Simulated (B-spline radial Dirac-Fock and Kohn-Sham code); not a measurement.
Hs⁵⁺ ([Rn] 5f14 6d3). Level of theory: independent-particle rates on relativistic LDA orbitals of the hole state (multipoles to L = 3), energies from Dirac–Fock ΔSCF; calculated with a B-spline radial atomic code.

Before looking at the plot, say what to expect. Its caption: X-ray emission lines that fill a K (1s) hole, as sticks, on a logarithmic intensity axis. Multiplet splitting by the open shell is left out.

The strongest line is K-L3 (Kα1) at 148.04 keV with 45.4 % of the photons, then K-L2 (Kα2) at 139.32 keV (31 %), K-M3 (Kβ1) at 166.33 keV (11 %), K-M2 (Kβ3) at 164.23 keV (5.3 %), K-N3 at 171.23 keV (3.1 %). The hole has a width of 174 eV and a fluorescence yield of 0.983.

Here it is:

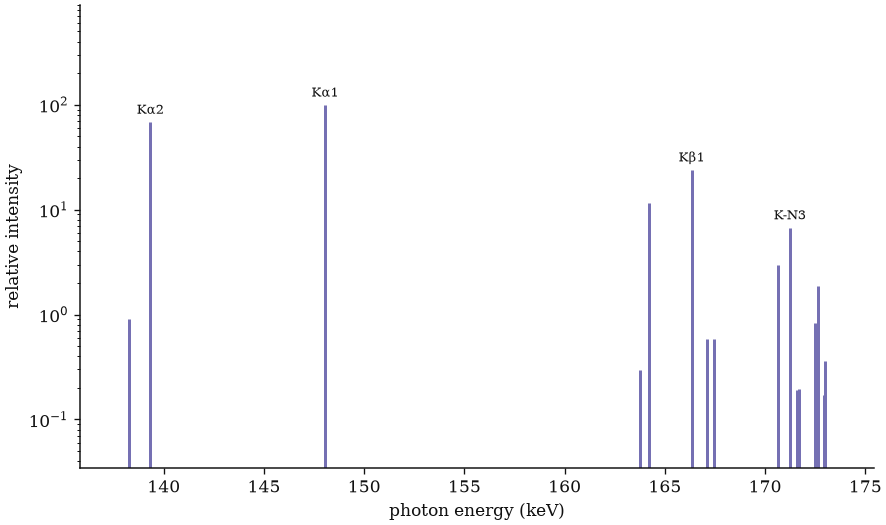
